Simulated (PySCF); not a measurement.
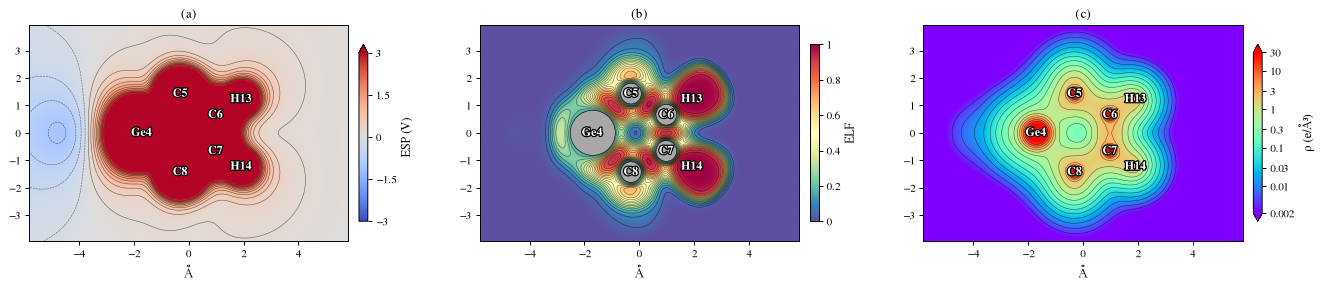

Figure. C5H8GeO2. (a) molecular electrostatic potential; (b) electron localisation function; (c) electron density on the plane of atoms C6, C7 and C8. Grey discs cover the atomic cores in the ELF map.

Geometry: GFN2-xTB.

The calculation used wB97X-D/def2-SVPD, SCF density, gas phase (PySCF 2.14.0).

```xyz
16

O     2.9270   -1.8519   -0.3143
C     2.1473   -0.9527   -0.1781
O     2.5081    0.3202   -0.0254
Ge    0.1541   -1.0638   -0.1380
C    -0.7349    0.2033   -1.3963
C    -1.4731    1.1371   -0.4853
C    -1.4369    0.9740    0.8256
C    -0.6579   -0.1506    1.4384
H     3.4757    0.4289   -0.0377
H    -0.2360   -2.5171   -0.3090
H    -0.0276    0.7584   -2.0145
H    -1.4289   -0.2949   -2.0747
H    -2.0290    1.9435   -0.9426
H    -1.9613    1.6401    1.4961
H    -1.3192   -0.8049    2.0082
H     0.0849    0.2392    2.1361
```

Question: Interpret the plot.

Answer: The section cuts through Ge, C and H sites. C–C (1.32 Å): ρ at the midpoint is about 2.3 e/Å³; the ELF peaks at about 0.95 between the atoms: a multiple bond. C–Ge (1.99 Å): ρ is about 0.84 e/Å³ halfway; the ELF peaks at about 0.95 in the valence shell of C, 0.7 Å from its nucleus, and is about 0.75 at the midpoint. C–C (1.50 Å): the density is about 1.7 e/Å³ at the midpoint; the ELF peaks at about 0.95 between the atoms (a shared electron pair). C–H (1.08 Å): ρ at the midpoint is about 2 e/Å³; the ELF climbs to about 1 towards the hydrogen, as it does in any bond to H (a covalent bond by its length). Outside the dense part of the molecule the potential is most negative (−1.1 V) near O1, which lies off the plane.

Run time: the TDDFT wB97X-D/def2-SVPD run behind this (16 atoms in its input) took 2.6 min of wall time on one thread of Arm Neoverse N1, with a peak memory of 1.1 GiB. The host was shared, so the time is rough.
